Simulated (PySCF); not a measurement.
## A study: C5H5N, SMILES `N#CC=C1CC1`

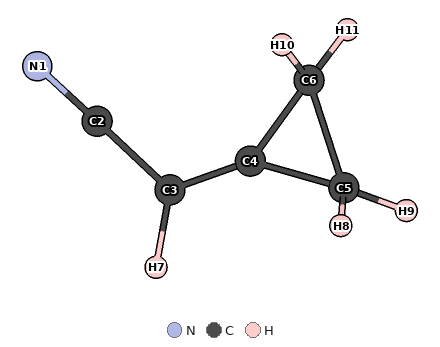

The molecule, with its atoms numbered as below. No frequency check shows the geometry to be a minimum.

Geometry (Å), atoms numbered from 1:

```
N1      -2.7188    0.4770   -0.0004
C2      -1.7313   -0.1062    0.0001
C3      -0.5255   -0.8371    0.0003
C4       0.6524   -0.2408    0.0008
C5       2.1084   -0.3548   -0.0002
C6       1.4231    0.9993    0.0006
H7      -0.6240   -1.9159   -0.0002
H8       2.6019   -0.6857    0.9015
H9       2.6003   -0.6857   -0.9058
H10      1.4461    1.5929    0.9020
H11      1.4446    1.5929   -0.9043
```

Part 1: Bonding charge

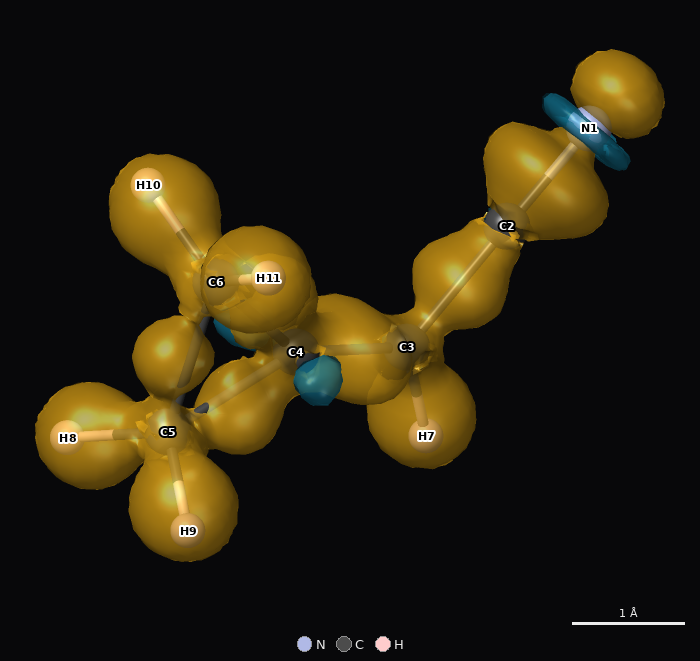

Deformation density (molecule less spherical, spin-averaged free atoms at the same positions), surfaces at ±0.14 e/Å³; yellow: gain, teal: loss.

Level of theory: PBE/6-311G** (PySCF), at a geometry from GFN2-xTB.

Question: How much density has each bond gained at its critical point, relative to the free atoms?

Answer: N1–C2: +0.90 e/Å³ at the bond critical point (bond length 1.15 Å, Mayer order 3.0). C3–H7: +0.69 e/Å³ at the bond critical point (bond length 1.08 Å, Mayer order 0.9). C6–H10 and C6–H11: +0.67 e/Å³ at the bond critical point (bond length 1.08 Å, Mayer order 0.9). C5–H8 and C5–H9: +0.67 e/Å³ at the bond critical point (bond length 1.08 Å, Mayer order 0.9). C3–C4: +0.62 e/Å³ at the bond critical point (bond length 1.32 Å, Mayer order 1.8). C2–C3: +0.48 e/Å³ at the bond critical point (bond length 1.41 Å, Mayer order 1.0). C4–C6: +0.36 e/Å³ at the bond critical point (bond length 1.46 Å, Mayer order 1.0). C4–C5: +0.36 e/Å³ at the bond critical point (bond length 1.46 Å, Mayer order 1.0). C5–C6: +0.28 e/Å³ at the bond critical point (bond length 1.52 Å, Mayer order 0.9). In all, 2.4 electrons gather in the regions of gain relative to the promolecule.

Question: Where do the Hirshfeld charges lie?

Answer: The highest Hirshfeld charge is on H7 (+0.07 e), the lowest on N1 (−0.22 e).

Part 2: Bond critical points

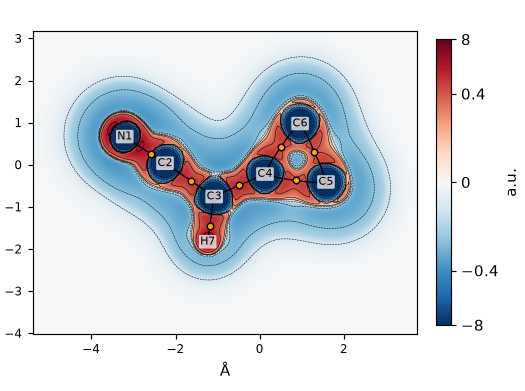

Negative Laplacian of the density (−∇²ρ) in the plane of N1, C2, C3, C4, C5, C6 and H7 (red positive, blue negative, colour scale in a.u., logarithmic beyond ±0.04), with bond paths and bond critical points (dots).

Question: At which bond critical points in this plane is charge locally concentrated, and at which depleted?

Answer: Concentrated (∇²ρ < 0): N1–C2 (−0.25 a.u.); C3–C4 (−0.96 a.u.); C2–C3 (−0.77 a.u.); C3–H7 (−0.94 a.u.); C4–C6 (−0.50 a.u.); C4–C5 (−0.49 a.u.); C5–C6 (−0.35 a.u.). At none is it depleted.

Question: Where along C3–H7 does the critical point lie?

Answer: 0.70 Å from C3 and 0.38 Å from H7.

Part 3: Local ionisation energy

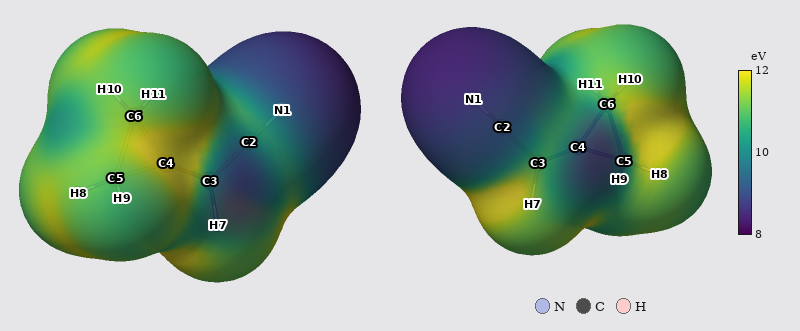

Average local ionisation energy on the surface of electron density 0.001 a.u. (back view left, front view right).

Question: Where are the most loosely bound electrons on this surface?

Answer: The lowest value is 8.4 eV, 1.9 Å from N1. Further minima include 8.7 eV, off the C3–C4 bond (2.1 to 2.2 Å from its atoms), and at like points elsewhere; 10.2 eV, off the C5–C6 bond (2.0 to 2.1 Å from its atoms); 10.5 eV, near C5 (1.96 Å), H9 (1.99 Å) and H8 (2.09 Å). For comparison, the highest occupied orbital lies at −6.8 eV.

Part 4: Stretching a bond

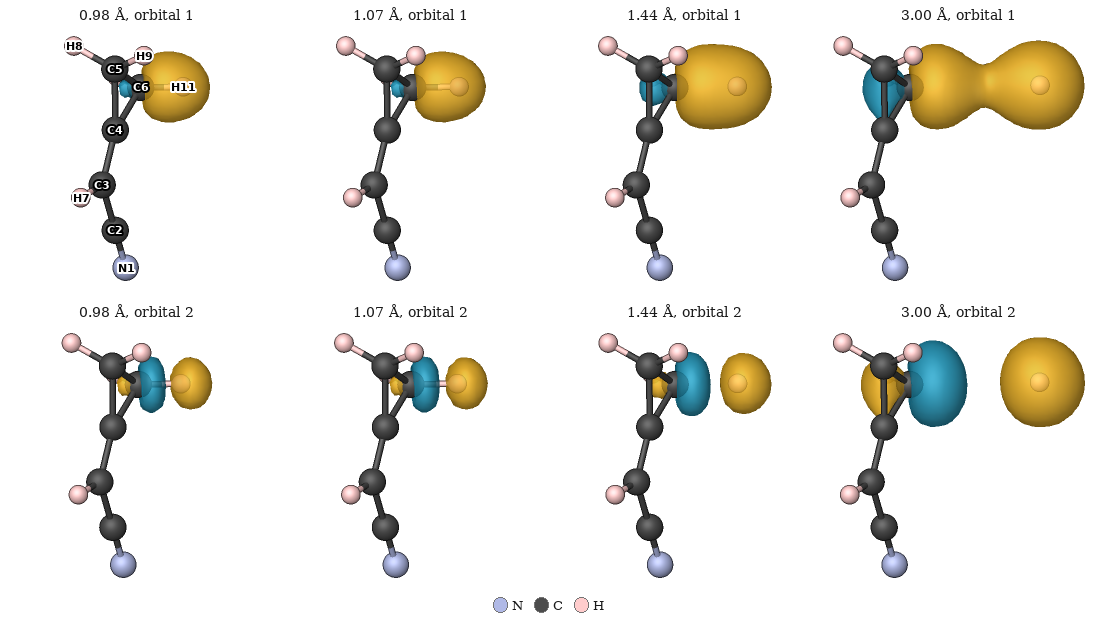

Rigid stretch of the C6–H11 bond. The two CASSCF(2,2) natural orbitals nearest half filling (orbital 1 the more occupied).

Computed with PySCF, 6-31G* basis, geometry: GFN2-xTB.

Question: How do the occupations change along the stretch?

Answer: 0.98 Å: 1.99 and 0.01; 1.07 Å: 1.98 and 0.02; 1.44 Å: 1.95 and 0.05; 3.00 Å: 1.27 and 0.73. At the longest distance computed (3.00 Å) they are 1.27 and 0.73, and the effective number of unpaired electrons is 1.7.

UHF's ⟨S²⟩ passes 1 along the scan (up to 1.28), so it also polarises electrons outside the stretched bond; its energy lowering isn't due to that bond alone.

UHF already breaks spin symmetry near equilibrium here (⟨S²⟩ = 0.11 at 1.07 Å), for reasons apart from this bond.

Question: How much energy does the stretch cost?

Answer: By CASSCF, 4.4 eV from the lowest point of the scan (1.07 Å) to 3.00 Å; RHF gives 7.6 eV from its own lowest point. The fragments aren't relaxed and dynamic correlation is missing, so this isn't a bond dissociation energy.

The PySCF runs shown took 23 s and 6.5 min on 1 thread of Arm Neoverse V1, with other jobs on the host.
